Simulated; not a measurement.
# A thicker film of BaS (110) from two thinner ones

In a field along its normal an insulating film takes a dipole p. Written as a length, p/(ε₀AE), it should grow by 1 − 1/ε for each ångström added.

How it was computed: unnamed code, plane waves with PAW datasets (the program's set soft_2), PBEsol; rocksalt films relaxed at a bulk in-plane lattice constant near the measured one, then held in weak fields of both signs with a dipole correction (A is the cell's area, E the outer field).

| run | distance between the outer atoms (Å) | p/(ε₀AE) (Å) |
| --- | --- | --- |
| 5 units | 8.642 | 9.667 |
| 8 units | 15.303 | 14.966 |
| 12 units | 24.192 | ? |

Q: Estimate the withheld value from the rows shown.

Two rows fix a line: slope = (14.966 − 9.667) / (15.303 − 8.642) = 0.7955, intercept 2.7924. That slope means ε = 1/(1 − 0.7955) = 4.89. At 24.192 it gives 0.7955 × 24.192 + 2.7924 = 22.037 Å, beyond the rows fitted. Rounding of the rows alone allows about ±0.003 Å there; two rows can't show whether the line holds.

The run itself gives 22.065 Å: a miss of +0.028 Å, or 0.1 % of the value. The length is met to within 1 %, though ε is more sensitive than the length: the two thickest films give ε = 4.97.

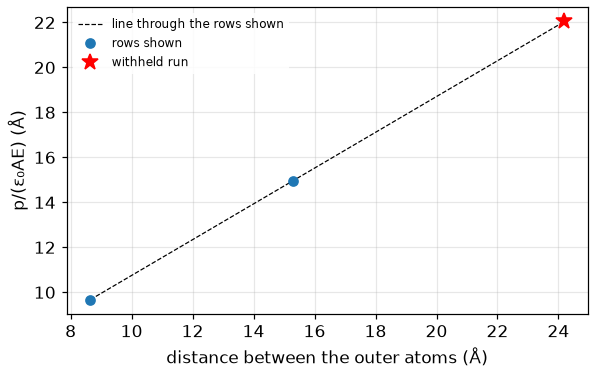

The fit and the withheld run.

**Limits.** This is the electronic response alone. A unit is one step of the cut along the normal (a plane, a pair of planes or a cell), and the layers relax along it, away from their bulk spacing where the functional's lattice constant differs from the one held.

Wall times in the study that this comes from, which may hold more runs than are used here (PBEsol, BaS, k-mesh 6×4×1, cutoff 420 eV), all on 4 threads of Intel Xeon at 2.70GHz, shared host:

| run | atoms | runs | wall time |
| --- | --- | --- | --- |
| relaxation of atoms | 10 | 3 | 65 to 82 s each |
| SCF | 10 | 3 | 24 to 29 s each |
| relaxation of atoms | 16 | 1 | 2.9 min |
| SCF | 16 | 3 | 51 to 58 s each |
| relaxation of atoms | 24 | 3 | 4.1 to 6.1 min each |
| SCF and DOS | 24 | 1 | 96 s |
| SCF | 24 | 2 | 1.8 to 2 min each |
